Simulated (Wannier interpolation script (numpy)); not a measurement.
# Spin Hall effect in a buckled honeycomb sheet of As

Buckled honeycomb sheet of As, a = 3.607 Å in the plane, relaxed without spin–orbit coupling. The run is a PBE calculation with spin–orbit coupling in Quantum ESPRESSO; Wannier functions (5 × 5 × 1 k-points) carry it to the 170 × 170 × 1 points of the sum, with Fermi occupations at 100 K. The spin points along the normal z, the current along x and the field along y; exchanging x and y turns the sign.

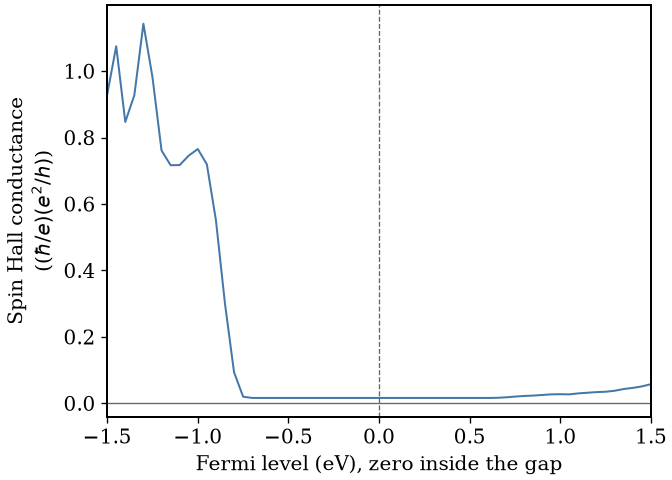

With the Fermi level in the gap the spin Hall conductance is 0.02 (ħ/e)(e²/h). The curve lies farthest from zero at −1.30 eV, with 1.14 (ħ/e)(e²/h). Moving along the axis means filling or emptying the same bands, so it only hints at what an alloy would do. This is the intrinsic part alone; skew scattering and side jump are left out. Whether such a sheet can be made isn't tested here.

Wall times in the study that this comes from, which may hold more runs than are used here (PBE, spin-orbit, As, 2 atoms, cutoff 966 eV), on shared hosts:

| program | run | k-mesh | hardware | wall time |
| --- | --- | --- | --- | --- |
| Quantum ESPRESSO's pw.x | SCF | 7×7×1 | 4 MPI ranks of Arm Neoverse V2 | 27 s |
| Quantum ESPRESSO's pw.x | states at fixed density | 5×5×1 | 4 MPI ranks of Arm Neoverse V2 | 3.2 min |
| Wannier interpolation script | sums over meshes up to 170×170×1 | 5×5×1 | 4 threads of Arm Neoverse V2 | 1.6 s |

Each time is that of one step. Some steps read the files of earlier runs, which need not all be listed here.
